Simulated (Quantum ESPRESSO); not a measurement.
# Band gap under strain: 1T-HfTe₂ monolayer

Runs of 1T-HfTe₂ monolayer, by PBE in Quantum ESPRESSO; each point is a run of its own. Spin–orbit coupling is left out.

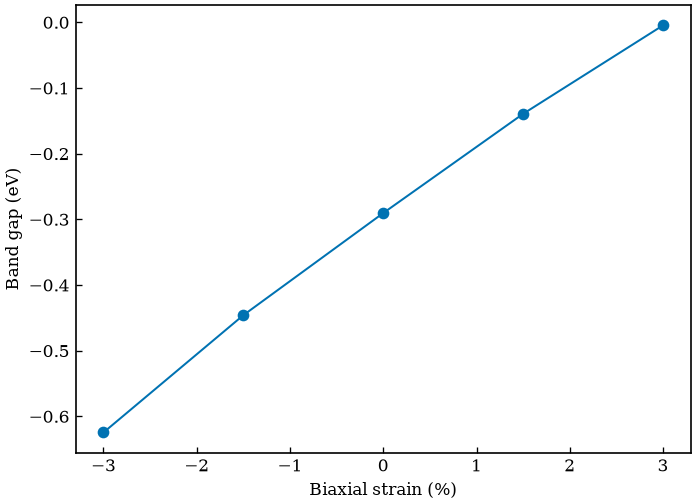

The gap is −0.29 eV in the starting cell, from which the strain counts, −0.62 eV at −3 % and 0.00 eV at +3 %. The gaps are taken between the mesh's k-points, so a finer mesh can make them a little smaller.

| Biaxial strain (%) | Band gap (eV) |
| --- | --- |
| −3 | −0.624 |
| −1.5 | −0.446 |
| 0 | −0.290 |
| 1.5 | −0.139 |
| 3 | −0.00460 |

Values given without a source come from calculations.

Cost of the run (Quantum ESPRESSO, whole script of 5 runs, PBE, HfTe2, k-mesh 12×12×1, cutoff 40 Ry): 3.4 min of wall time on 4 MPI ranks of Arm Neoverse V2, shared host.

[This study's Quantum ESPRESSO runs used version 7.5.]
